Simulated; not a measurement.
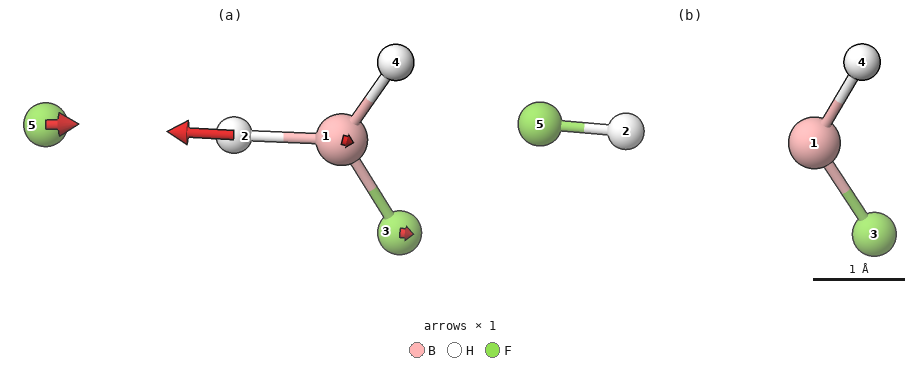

The structure of BH2F2 (multiplicity 2) before (left) and after (right) a relaxation, at one scale. The red arrows give the displacements, at their true length.

A ball-and-stick model, seen at a tilt.

The run was meant to prepare an end point of a later path (reaction) calculation, from a guessed geometry; whether the relaxed structure still is that end point isn't judged here.

These are results of an electronic-structure code, UKS revPBE/def2-mTZVP, not measurements.

Input file:
```yaml
crystal:
  periodic: [false, false, false]
  atoms:
    - { symbol: B, position_ang: [-0.010023, 0.0, -0.083827] }
    - { symbol: H, position_ang: [0.008251, 0.0, 1.120266] }
    - { symbol: F, position_ang: [1.149744, 0.0, -0.716141] }
    - { symbol: H, position_ang: [-1.045326, 0.0, -0.701286] }
    - { symbol: F, position_ang: [0.009954, 0.0, 3.225988] }
magnetization:
  spin_polarized: true
  initial_magnetization: 1
basis:
  gaussian: { orbitals: def2-mTZVP }
hamiltonian:
  xc: revpbe
relax:
  f_tol: 0.03
  max_steps: 50
```

Command:
```bash
dft run input.yaml --threads 1 --pin off --max-ram 2048MiB --backend cpu --events-out ev --progress --plain --runs-dir out
```

**Summarise the run.**

The largest move after the best rigid fit is that of H2, 0.76 Å. Largest moves by element: H 0.76 Å, F 0.39 Å, B 0.15 Å. Near-neighbour distances that change, for instance: H2–F5 2.106 → 0.960 Å, B1–H2 1.204 → 2.108 Å, B1–F3 1.321 → 1.312 Å. New bonds form, among them: H2–F5 (2.11 → 0.96 Å). Bonds break, among them: B1–H2 (1.20 → 2.11 Å). Among the angles between lasting bonds that change: F3–B1–H4 120.6° → 123.1°. The energy falls by 105.9 kJ/mol in 12 accepted moves (13 points after the start). The largest force component goes from 0.86 to 0.03 eV/Å. The line search rejected the trial step at point 8 of the run, counted from 0.

Time and hardware: the revPBE/def2-mTZVP relaxation behind this (5 atoms in its input) took 16 s on one thread of Intel Xeon 6975P-C (Granite Rapids), with a peak memory of 0.13 GiB. The host was shared, and the program was a development build.
